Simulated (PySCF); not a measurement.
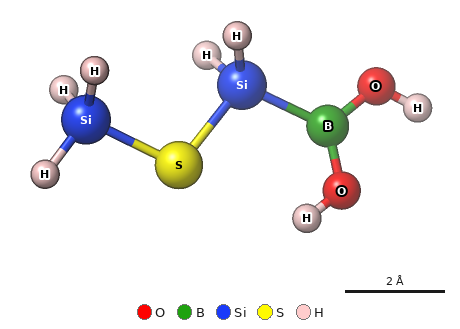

BSi₂H₇SO₂, before the relaxation. A ball-and-stick model, seen at a tilt.

The start comes from GFN2-xTB.

These are results of PBE0-D3(BJ)/def2-SVP geometry optimisation, gas phase (PySCF 2.14.0, density-fitted response routines), not measurements.

```xyz
13

O    -3.1741    0.5233    0.5277
B    -2.1715    0.1046   -0.2734
O    -2.5054   -0.4150   -1.4786
Si   -0.3389    0.3023    0.4150
S     0.9431   -0.4808   -1.1626
Si    2.9274   -0.2618   -0.3952
H    -4.0550    0.4116    0.1608
H    -1.7875   -0.7078   -2.0410
H     0.0422   -0.4558    1.6143
H     0.1691    1.6573    0.6702
H     3.7513   -0.8065   -1.4597
H     3.0233   -1.0254    0.8415
H     3.1716    1.1545   -0.1591
```

Where does the relaxation end?

Over 5 geometry steps the energy falls by 4.50 kcal/mol. Largest force component: 1.5 eV/Å at the start, 0.011 eV/Å at the end. The largest move after the best rigid fit is that of H8, 0.13 Å. Largest moves by element: H 0.13 Å, S 0.08 Å, Si 0.07 Å, O 0.05 Å, B 0.03 Å. Among the contacts that change: B2–Si4 1.968 → 2.034 Å, Si6–H11 1.452 → 1.490 Å, Si6–H12 1.457 → 1.493 Å, Si4–H10 1.469 → 1.497 Å. Among the angles between lasting bonds that change: S5–Si4–H9 104.7° → 109.5°, B2–Si4–H9 118.4° → 114.0°, S5–Si6–H11 103.0° → 106.7°.

History of the run:

```
step  E − E(0), kcal/mol  largest force component, eV/Å
   0                0.00                         1.5188
   1               -4.19                         0.3406
   2               -4.41                         0.1605
   3               -4.47                         0.0820
   4               -4.50                         0.0121
   5               -4.50                         0.0107
```

The structure at the end:

```xyz
13

O    -3.2077    0.5031    0.5475
B    -2.1916    0.1129   -0.2559
O    -2.4684   -0.3895   -1.4862
Si   -0.2842    0.3022    0.4256
S     0.8848   -0.5191   -1.2098
Si    2.8747   -0.2819   -0.4381
H    -4.0672    0.3693    0.1254
H    -1.6830   -0.6443   -1.9853
H    -0.0050   -0.4697    1.6772
H     0.1306    1.7184    0.6781
H     3.8019   -0.8375   -1.4639
H     3.0312   -1.0241    0.8481
H     3.1797    1.1608   -0.2027
```

After the run, drawn alike:

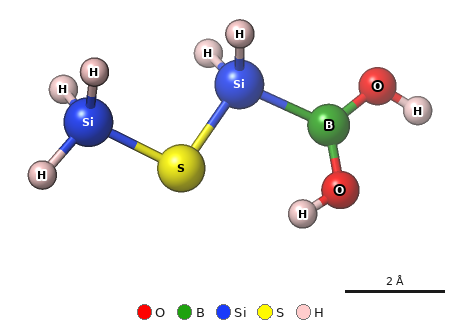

Cost: the PBE0-D3(BJ)/def2-SVP geometry optimisation behind this (13 atoms in its input) took 36 s on one thread (processor not recorded).
